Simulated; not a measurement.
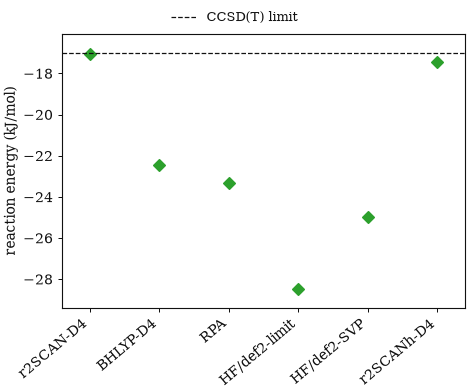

Electronic reaction energy of SiHClF₂ (F[SiH](F)Cl) + H₂O (O) → SiH₂OF₂ (O[SiH](F)F) + HCl (Cl) (SMILES in brackets) at several levels (functionals in def2-TZVPP unless a basis is named), isolated molecules at PBE0-D4 triple-zeta geometries, minima by their frequencies, no zero-point or thermal terms. The line is frozen-core CCSD(T) at the basis limit (MP2 extrapolated from triple and quadruple zeta, plus CCSD(T) less MP2 in a smaller set). RPA holds a correlation term that converges slowly with the basis, so part of the distance to the limit is basis error. The distance of HF/def2-SVP to the limit includes basis error. The limit lies 5.3 kJ/mol from CCSD(T)/def2-TZVPP, so the line itself is uncertain by a part of that.

> What range do the values span, the line included?

From −28.5 kJ/mol (HF/def2-limit) to −17.0 kJ/mol (CCSD(T) limit).

> What do zero-point energy and temperature add?

Zero-point change −5.9 kJ/mol; at 298.15 K and 1 bar the CCSD(T) limit plus thermal terms gives an enthalpy of reaction of −23.2 and a free energy of −22.0 kJ/mol (harmonic PBE0-D4 modes, ideal gas).
